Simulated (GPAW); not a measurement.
**Collinear magnetic orders of 1 ML Co on Nb(001), 3 substrate layers with GPAW**

A self-consistent run ends on one state, which hangs on the start. Several orders of 1 ML Co on Nb(001), 3 substrate layers are started in GPAW and their energies compared.

Method: PBE; plane waves with GPAW's PAW setups, scalar-relativistic, in GPAW 26.7.0.

### 1. The starting structure

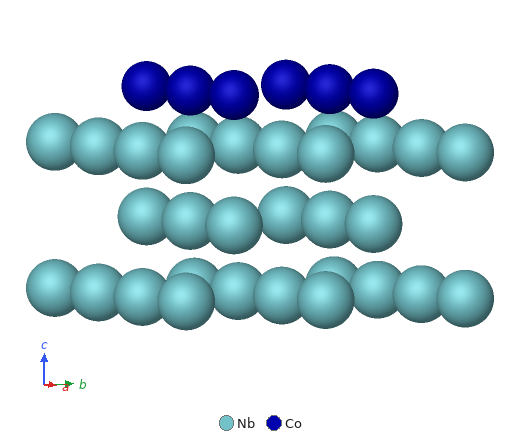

The cell as given, from the side, with the c axis up (niobium teal, cobalt blue). 3×2×1 cells are drawn. Some periodic images of atoms are drawn too.

The cell holds 4 atoms: 3 Nb and 1 Co. Cell: a = 3.328 Å, b = 3.328 Å, c = 18.633 Å, α = 90.0°, β = 90.0°, γ = 90.0°. pseudomorphic film on the substrate's lattice, hard-sphere layer spacings, unrelaxed, 14 A of vacuum. Vacuum lies along c.

### 2. Run 1 (ferro +)

The parallel start comes first: it fits the smallest cell, keeps the most symmetry and shows whether parallel moments form.

order1.py reads:

```python
import json
import numpy as np
from ase import Atoms
from ase.parallel import paropen, parprint
from gpaw import GPAW

atoms = Atoms(['Nb', 'Nb', 'Nb', 'Co'],
    cell=[[3.3279, 0.0, 0.0],
         [0.0, 3.3279, 0.0],
         [0.0, 0.0, 18.633329]],
    scaled_positions=[[0.0, 0.0, 0.375671],
         [0.5, 0.5, 0.464971],
         [0.0, 0.0, 0.55427],
         [0.5, 0.5, 0.624329]],
    pbc=True,
    magmoms=[0.0, 0.0, 0.0, 2.0])
atoms.calc = GPAW(mode={'name': 'pw', 'ecut': 500},
    xc='PBE',
    kpts={'size': (10, 10, 1), 'gamma': True},
    occupations={'name': 'fermi-dirac', 'width': 0.05},
    convergence={'density': 1e-05, 'energy': 1e-05},
    maxiter=250,
    symmetry={'tolerance': 1e-4},
    txt='order1.txt')
e = atoms.get_potential_energy(force_consistent=True)
res = {'free_energy': e, 'energy_sigma0': atoms.get_potential_energy(), 'fermi_energy': atoms.calc.get_fermi_level()}
res['moments'] = atoms.get_magnetic_moments().tolist()
res['total'] = atoms.get_magnetic_moment()
parprint('site moments (muB):', np.round(res['moments'], 3))
parprint(f"total moment: {res['total']:.3f} muB")
parprint(f'free energy: {e:.6f} eV')
atoms.calc.write('order1.gpw')
with paropen('results.json', 'w') as f:
    json.dump(res, f)
```

Command:

```console
$ OMP_NUM_THREADS=1 mpirun -n 4 gpaw python order1.py > order1.log
```

The program printed:

```text
site moments (muB): [-0.056  0.032 -0.152  1.141]
total moment: 0.877 muB
free energy: -35.816312 eV

--- order1.txt ---
Input parameters:
  mode=PW(ecut=500),
  convergence={'density': 1e-05, 'energy': 1e-05},
  kpts=MonkhorstPack(size=(10, 10, 1), gamma=True),
  maxiter=250,
  occupations=Occupations(name='fermi-dirac', width=0.05),
  symmetry=Symmetry(tolerance=0.0001),
  xc=XC(name='PBE')

Diagonalizing LCAO Hamiltonian
Converting LCAO to pw mode
   .-------.
  /|       |
 * |       |
 | |       |
 | |       |
 | |       |
 | |       |
 | |       |
 | |       |
 | |       |
 | |  Co   |
 | |       |
 Nb|       |
 | |  Nb   |
 | |       |
 | |       |
 Nb|       |
 | |       |
 | |       |
 | |       |
 | |       |
 | |       |
 | |       |
 | .-------.
 |/       /
 *-------*

Atoms  # Å, Bohr magnetons
|   | symbol |        x |        y |         z |    initial magnetic moments |
|---|--------|----------|----------|-----------|-----------------------------|
| 0 |     Nb | 0.000000 | 0.000000 |  7.000001 | ( 0.0000,  0.0000,  0.0000) |
| 1 |     Nb | 1.663950 | 1.663950 |  8.663958 | ( 0.0000,  0.0000,  0.0000) |
| 2 |     Nb | 0.000000 | 0.000000 | 10.327895 | ( 0.0000,  0.0000,  0.0000) |
| 3 |     Co | 1.663950 | 1.663950 | 11.633328 | ( 0.0000,  0.0000,  2.0000) |

Unit cell  # Å
| periodic |        x |        y |         z |   lengths |    angles |
|----------|----------|----------|-----------|-----------|-----------|
|      yes | 3.327900 | 0.000000 |  0.000000 |  3.327900 | 90.000000 |
|      yes | 0.000000 | 3.327900 |  0.000000 |  3.327900 | 90.000000 |
|      yes | 0.000000 | 0.000000 | 18.633329 | 18.633329 | 90.000000 |

Number of symmetries: 8

BZ-sampling:
  Number of BZ points: 100
  Number of IBZ points: 21

  Monkhorst-Pack size: [10, 10, 1]
  Monkhorst-Pack shift: [0.05, 0.05, 0.0]

K-points  # in reciprocal-cell coordinates
|     |                                coordinates |     weight |
|-----|--------------------------------------------|------------|
|   0 | (  0.00000000,   0.00000000,   0.00000000) | 0.01000000 |
|   1 | (  0.10000000,   0.00000000,   0.00000000) | 0.04000000 |
|   2 | (  0.10000000,   0.10000000,   0.00000000) | 0.04000000 |
|   3 | (  0.20000000,   0.00000000,   0.00000000) | 0.04000000 |
|   4 | (  0.20000000,   0.10000000,   0.00000000) | 0.08000000 |
|   5 | (  0.20000000,   0.20000000,   0.00000000) | 0.04000000 |
|   6 | (  0.30000000,   0.00000000,   0.00000000) | 0.04000000 |
|   7 | (  0.30000000,   0.10000000,   0.00000000) | 0.08000000 |
|   8 | (  0.30000000,   0.20000000,   0.00000000) | 0.08000000 |
|   9 | (  0.30000000,   0.30000000,   0.00000000) | 0.04000000 |
| ... |                                            |            |
|  20 | (  0.50000000,   0.50000000,   0.00000000) | 0.01000000 |

Plane wave coefficients: 5280
Cutoff: 500.0 eV

Spin-components: 2 (collinear spins)
Bands:           34
Projectors:      24
Spin-degeneracy: 1
Datatype:        complex128

Parallelization:
  kpt:    4
  domain: 1
  band:   1

Density:
  Valence electrons: 48.0
  Components: 2
  Grid points: [18 18 98]
  Charge: 0.0  # |e|

Potential:
  Grid points: [18 18 98]

species:
  Nb:
    name:    Niobium
    Z:       41.0
    valence: 13
    core:    28
    charge:  0.0  # [|e|]
    compensation charges:
      type: gauss
      rc: 0.40  # [Å]
      lmax: 2
    cutoffs:
      filter: 2.35  # [Å]
      core: 1.51  # [Å]
    projectors
    | kind |    occ | energy [eV] | rcut [Å] |
    |------|--------|-------------|----------|
    |   4s |  2.000 |     -58.361 |    1.323 |
    |   5s |  1.000 |      -3.980 |    1.323 |
    |   4p |  6.000 |     -34.526 |    1.323 |
    |   5p |  0.000 |      -1.111 |    1.323 |
    |   4d |  4.000 |      -3.041 |    1.244 |
    |    d |        |      24.171 |    1.244 |

    Using partial waves for Nb as LCAO basis

  Co:
    name:    Cobalt
    Z:       27.0
    valence: 9
    core:    18
    charge:  0.0  # [|e|]
    compensation charges:
      type: gauss
      rc: 0.32  # [Å]
      lmax: 2
    cutoffs:
      filter: 1.87  # [Å]
      core: 2.55  # [Å]
    projectors
    | kind |    occ | energy [eV] | rcut [Å] |
    |------|--------|-------------|----------|
    |   4s |  2.000 |      -5.469 |    1.005 |
    |   4p |  0.000 |      -1.277 |    1.058 |
    |   3d |  7.000 |      -8.205 |    1.005 |
    |    s |        |      21.742 |    1.005 |
    |    p |        |      25.934 |    1.058 |
    |    d |        |      19.007 |    1.005 |

    Using partial waves for Co as LCAO basis

Reference energy: -349621.153273  # eV

eigensolver:
  PPCG
  Converge bands: occupied
  niter=2

density mixing:
  MSR1-Mixer
  Pratt-step length: 0.05
  Maximum mixing coefficient: 0.75
  Old densities: 10
  SVD Regularization: 0.005
  Good broyden scale: 1.0
  Trust region scale: 1.0
  Backstep threshold: 4.0
  History deletion threshold: 6.0
  Fourier metric: weight=20.0, sigma=0.015

occupation numbers:
  Fermi-Dirac:
    width: 0.0500  # eV

poisson solver:
  ecut: 4000.0  # eV

xc functional:
  name: PBE with 2 nearest neighbor stencil

convergence criteria:
- Maximum integral of absolute [dens]ity change: 1e-05 electrons / valence electron
- Maximum [total energy] change in last 3 cyles: 1e-05 eV / valence electron
- Maximum integral of absolute [eigenst]ate change: 4e-08 eV^2 / valence electron
maximum number of iterations: 250

SCF iterations
|iter     |      energy | eigst |  dens |  magmom |
|---------|-------------|-------|-------|---------|
|iter:   1|       0s |  -41.743607 | +0.16 |       |  +2.0052|
|iter:   2|       4s |  -40.287473 | -0.79 | -0.73 |  +1.9231|
|iter:   3|       8s |  -38.837261 | -1.27 | -0.78 |  +1.9375|
|iter:   4|      12s |  -38.539473 | -0.57 | -0.82 |  +1.7503|
|iter:   5|      15s |  -36.478683 | -1.29 | -0.80 |  +1.7236|
|iter:   6|      19s |  -36.258959 | -1.34 | -1.12 |  +1.5581|
|iter:   7|      23s |  -35.766511 | -1.50 | -1.10 |  +1.4431|
|iter:   8|      26s |  -35.767039 | -2.20 | -1.55 |  +1.3289|
|iter:   9|      30s |  -35.898816 | -2.36 | -1.72 |  +1.2083|
|iter:  10|      34s |  -35.834084 | -2.26 | -1.51 |  +1.1472|
|iter:  11|      38s |  -35.786597 | -2.72 | -1.66 |  +1.0392|
|iter:  12|      41s |  -35.788287 | -3.87 | -2.36 |  +1.0095|
|iter:  13|      45s |  -35.789687 | -3.93 | -2.41 |  +0.9583|
|iter:  14|      49s |  -35.790370 | -4.23 | -2.69 |  +0.9283|
|iter:  15|      53s |  -35.790876 | -4.62 | -3.05 |  +0.9077|
|iter:  16|      57s |  -35.790788 | -4.72 | -3.00 |  +0.9041|
|iter:  17|      61s |  -35.790834c| -5.19 | -3.14 |  +0.8995|
|iter:  18|      64s |  -35.790919c| -5.19 | -3.24 |  +0.8971|
|iter:  19|      68s |  -35.790866c| -5.90 | -3.26 |  +0.8938|
|iter:  20|      72s |  -35.790887c| -6.00 | -3.59 |  +0.8887|
|iter:  21|      76s |  -35.790885c| -6.72 | -3.81 |  +0.8858|
|iter:  22|      80s |  -35.790882c| -6.96 | -4.07 |  +0.8820|
|iter:  23|      83s |  -35.790880c| -6.92 | -4.12 |  +0.8794|
|iter:  24|      87s |  -35.790874c| -7.12 | -4.18 |  +0.8778|
|iter:  25|      89s |  -35.790875c| -7.54c| -4.35 |  +0.8773|
|iter:  26|      91s |  -35.790875c| -7.75c| -4.86 |  +0.8771|
|iter:  27|      93s |  -35.790875c| -7.79c| -4.88 |  +0.8770|
|iter:  28|      95s |  -35.790875c| -7.78c| -4.81 |  +0.8770|
|iter:  29|      96s |  -35.790875c| -8.41c| -5.45c|  +0.8769|

Converged in 29 steps
Energy contributions relative to reference atoms: (reference = -349621.153273)

Energy contributions:
  Kinetic:         -15.291548
  Coulomb:          -0.888301
  Zero:             -0.046591
  External:          0.000000
  Xc:              -19.538998
  Entropy:          -0.050874
  Spinorbit:         0.000000
  ----------------------------
  Free energy:     -35.816312
  Extrapolated:    -35.790875

dipole moment: (-24.362519, -24.362519, -0.063478)  # |e|*Ang

Total magnetic moment: (0.000000, 0.000000, 0.876915)

Local magnetic moments
|        x |        y |         z |
|----------|----------|-----------|
| 0.000000 | 0.000000 | -0.056298 |  # Nb   0
| 0.000000 | 0.000000 |  0.031836 |  # Nb   1
| 0.000000 | 0.000000 | -0.151984 |  # Nb   2
| 0.000000 | 0.000000 |  1.141283 |  # Co   3

Fermi level: 1.044
Eigenvalues  # (at kpt = [0.000, 0.000, 0.000])
| band index |      eig [eV] | occ [0-1] |      eig [eV] | occ [0-1] |
|------------|---------------|-----------|---------------|-----------|
|          0 |       -54.021 |     1.000 |       -54.059 |     1.000 |
|        ... |               |           |               |           |
|         15 |        -2.131 |     1.000 |        -2.075 |     1.000 |
|         16 |        -1.430 |     1.000 |        -1.025 |     1.000 |
|         17 |        -1.381 |     1.000 |        -0.968 |     1.000 |
|         18 |        -0.419 |     1.000 |         0.204 |     1.000 |
|         19 |        -0.375 |     1.000 |         0.487 |     1.000 |
|         20 |        -0.375 |     1.000 |         0.487 |     1.000 |
|         21 |         0.188 |     1.000 |         0.915 |     0.929 |
|         22 |         0.361 |     1.000 |         1.066 |     0.390 |
|         23 |         1.186 |     0.054 |         1.154 |     0.098 |
|         24 |         1.187 |     0.054 |         1.154 |     0.098 |
|         25 |         1.187 |     0.054 |         1.244 |     0.018 |
|         26 |         1.825 |     0.000 |         1.865 |     0.000 |
|         27 |         1.992 |     0.000 |         1.927 |     0.000 |
|         28 |         1.992 |     0.000 |         1.927 |     0.000 |
|         29 |         2.690 |     0.000 |         2.833 |     0.000 |
|        ... |               |           |               |           |
|         33 |         4.175 |     0.000 |         4.152 |     0.000 |

No gap
No difference between direct/indirect transitions
```

The job ended after 1.7 min (4 MPI ranks of Arm Neoverse V1, shared host; peak memory 1.1 GiB; 7 min of CPU time).

Spin moment in the augmentation sphere by atom:

```tsv
atom	spin moment in the augmentation sphere (μB)
Nb1	-0.06
Nb2	0.03
Nb3	-0.15
Co4	1.14
```

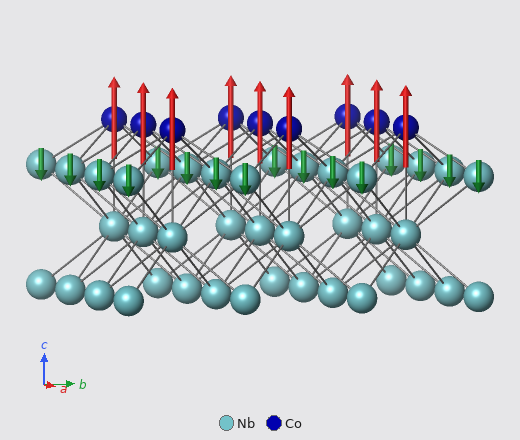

Spin moment in the augmentation sphere as arrows, the longest 1.14 μB. Up and down stand for the sign. Arrows give size and sign along the axis of quantisation, drawn up and down the page. Each arrow also spans its atom, so small moments look longer than they are. The two directions have two colours. 3×3×1 cells are drawn. Some periodic images of atoms are drawn too.

This step gave:

| Property | Result |
| --- | --- |
| magnetization | 0.8769 μB |
| final state | ferromagnetic |

After 29 cycles the largest moment stands at 1.14 μB.

(Part 1 of 2 ends here.)

[Logs and program files are shortened in this print: banners, set-up blocks, solver, clock and traceback lines can be left out without a mark of their own.]

[Logs are printed without paths, hosts, clocks, repeated set-up lines and the standing remarks that a program may print on its own settings, such as how far it seeks lower states.]

[Hosts, paths, dates, database ids (printed as entryN), source tags and the programs' standing remarks are cut or masked in the printed files.]

[Where a cell is said to come from a database of computed structures, the database is the Materials Project.]
